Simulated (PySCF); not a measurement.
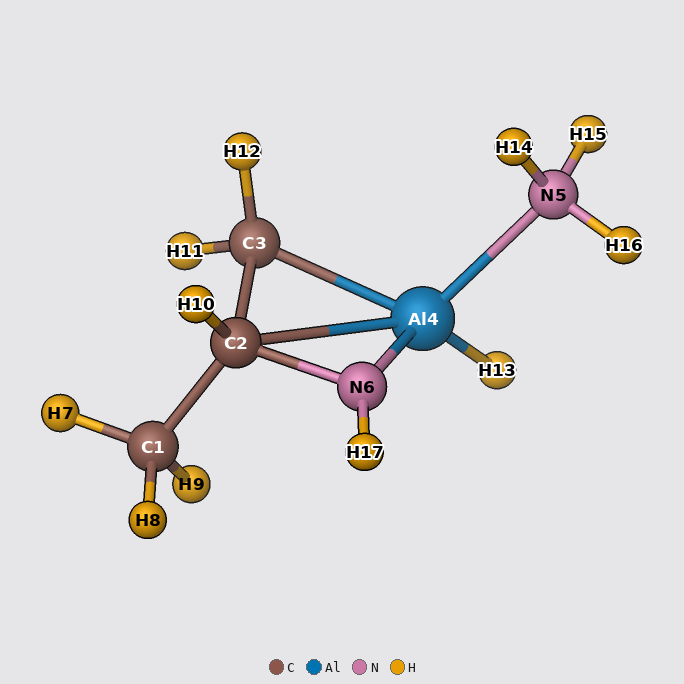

The geometry was computed by an optimisation with GFN2-xTB. No frequency run is at hand to confirm it as a minimum. Properties computed with B3LYP/pcJ-1 indirect spin-spin coupling, non-relativistic, gas phase (PySCF 2.14.0). Isotopes: 27Al, 13C, 1H, 15N.

Give the spin–spin coupling constants of these pairs, with the number of bonds between them: C2/N6, C3/N5, N5/H13, N6/H13, N6/H10, N5/H11, N6/H11, N6/H7.

```csv
pair,bonds apart,J (Hz)
"C2, N6",1,−2.8
"C3, N5",2,−1.8
"N5, H13",2,−14.5
"N6, H13",2,−3.2
"N6, H10",2,−2.0
"N5, H11",3,−0.9
"N6, H11",3,−6.0
"N6, H7",3,−3.3
```

The geometry is semi-empirical. Around Al such bond lengths and angles can be off by a tenth of an ångström or more and by several degrees, and values that hang on the shape move with them.

Run time: the B3LYP/pcJ-1 indirect spin-spin coupling run behind this (17 atoms in its input) took 88 s on one thread of Arm Neoverse V1, with a peak memory of 1.1 GiB. The host was shared with other jobs, which can slow a run.
